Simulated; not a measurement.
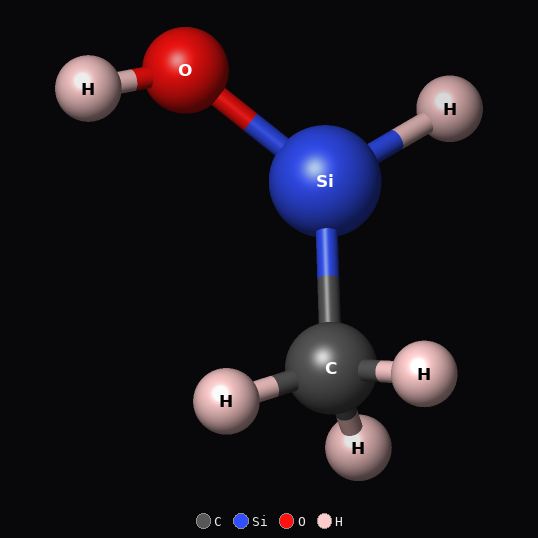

Charge +1, singlet. Computed geometry: PBE-D4/def2-SVP optimisation. No frequency run is at hand to confirm it as a minimum. Level of theory: RKS PBE-D4/def2-SVP.

> Give the dispersion correction at this level.

−9.4 kJ/mol.

The run behind this (8 atoms in its input) took 10 s on 2 threads of Arm Neoverse V2. The host was shared, so the time is rough. The program was a development build.
